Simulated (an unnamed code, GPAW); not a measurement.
# Pd chain with one Cl atom in line: current against bias, fitted and tested on a withheld row

System: Pd chain with one Cl atom in line, 16 Pd and 1 Cl in the cell. Cell as run: a = 9.000, b = 9.000, c = 41.767 Å, angles 90.0, 90.0, 90.0°, 17 atoms.

Method: unnamed-code plane waves; relaxation of the junction with the lead ends held; GPAW LCAO, PAW setups; Landauer transmission from Green's functions with principal layers (ASE), zero bias (GPAW 26.7.0). Settings shared by all rows: DZP basis, PBE, grid spacing 0.2 Å, smearing width 0.1 eV, energies (-2, 2, 0.025) eV, broadening 0.0001 eV, 1×1×2 SCF mesh, 9 k-points along the leads, period 12.5 Å, temperature 300 K. The run had no spin polarisation, so a magnetic state, which chains and small molecules with open shells often have, wasn't tested. The currents use the zero-bias T(E) throughout, which holds only while the bias is small against the distance to the nearest feature.

Current through one cell, from the zero-bias transmission. not self-consistent under bias; the bias window is split evenly.

The table, with one value held back:

```
bias (V)  current (μA)
     0.1          12.5
     0.2          24.6
     0.5          58.2
       1             ?
     1.5         151.5
       2         190.1
```

**Question.** Fit the rows given and predict the current at bias = 1 V.

**Law.** With a transmission fixed at zero bias and a window split evenly, the current is odd in the bias: the first term is the conductance and the next ones follow the change of the transmission across the window. In symbols, I = c1 V + c3 V³ + c5 V⁵, with current in μA.

**Fit.** Least squares on 5 rows gives c1 = 120.033, c3 = -11.327 and c5 = 1.2705.

```
bias (V)  computed     fit  computed − fit
     0.1      12.5   11.99            0.51
     0.2      24.6   23.92            0.68
     0.5      58.2   58.64           -0.44
     1.5     151.5  151.47            0.03
       2     190.1  190.11           -0.01
```

In this fit the linear term is a conductance of 1.55 G₀ (G₀ = 77.48 μS).

**Prediction.** At bias = 1 V the law predicts 109.98 μA. The computed value is 103.3 μA, 6.68 below the prediction (6.1 % of it). The row lies between fitted rows, so this is an interpolation. The miss is 16 times the rms residual of the fit, 0.43.

So the prediction fails: the law follows the fitted rows but not this one.

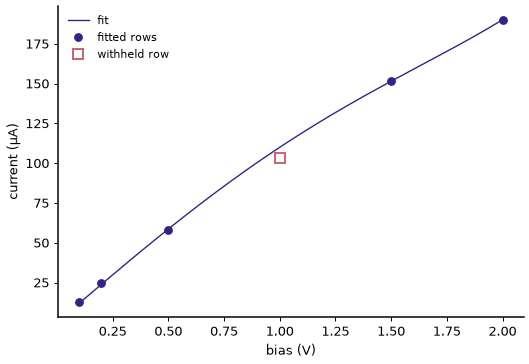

The rows, the fitted law and the withheld row.

The run (GPAW, transmission, PBE, LCAO, Pd16Cl, 17 atoms, k-mesh 1×1×2, basis dzp, transverse mesh 1×1) took 8.3 min on 1 thread of Arm Neoverse V1, shared host.

[Logs are printed without paths, hosts, clocks, repeated set-up lines and the standing remarks that a program may print on its own settings, such as how far it seeks lower states.]

[Hosts, paths, dates, database ids (printed as entryN), source tags and the programs' standing remarks are cut or masked in the printed files.]
